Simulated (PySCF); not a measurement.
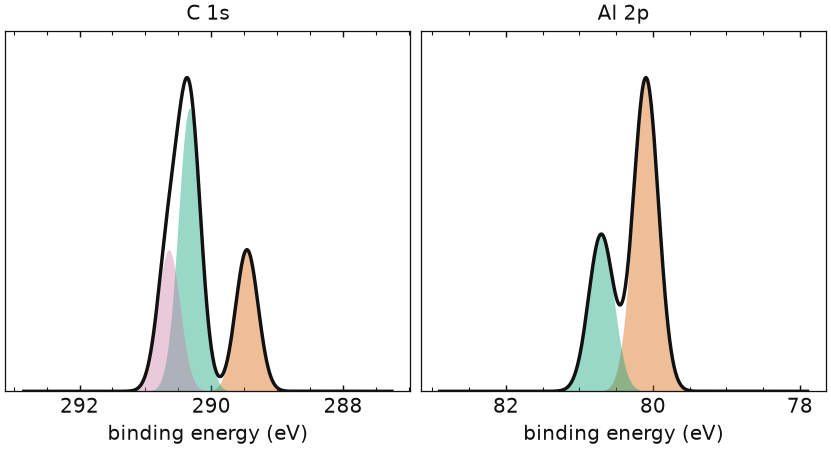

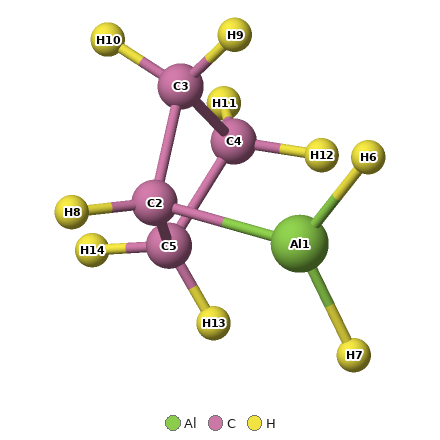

Simulated XPS of C₄H₉Al, SMILES [AlH2][CH]1CCC1, singlet. Vertical core-electron binding energies by ΔSCF (SCAN, pcX-2 on the ionised atom, pcseg-1 elsewhere, spin-free X2C; PySCF, at a GFN2-xTB geometry (no frequency check)), gas phase, against the vacuum level. One atom of each kind was ionised; within a panel, areas follow the number of like atoms and 2j + 1 (2p levels are split by first-order spin-orbit coupling, an approximation), each panel is scaled alone, Gaussians of 0.4 eV full width. Only the regions named are shown. Lines closer than the width merge in the curve.

> Assign the components.

```
   level   atoms  binding energy (eV)
    C 1s      C4                290.6
    C 1s  C3, C5                290.3
    C 1s      C2                289.5
Al 2p1/2     Al1                 80.7
Al 2p3/2     Al1                 80.1
```

> How large is the chemical shift across the C 1s region?

1.2 eV, from C2 at 289.5 eV to C4 at 290.6 eV.

Note: one conformer of a flexible molecule; the tight-binding geometry is rougher than a DFT one and adds to the error.

Run time: the PySCF run behind this (14 atoms in its input) took 77 s of wall time on one thread of Arm Neoverse N1, with a peak memory of 0.46 GiB. The host was shared with other jobs.
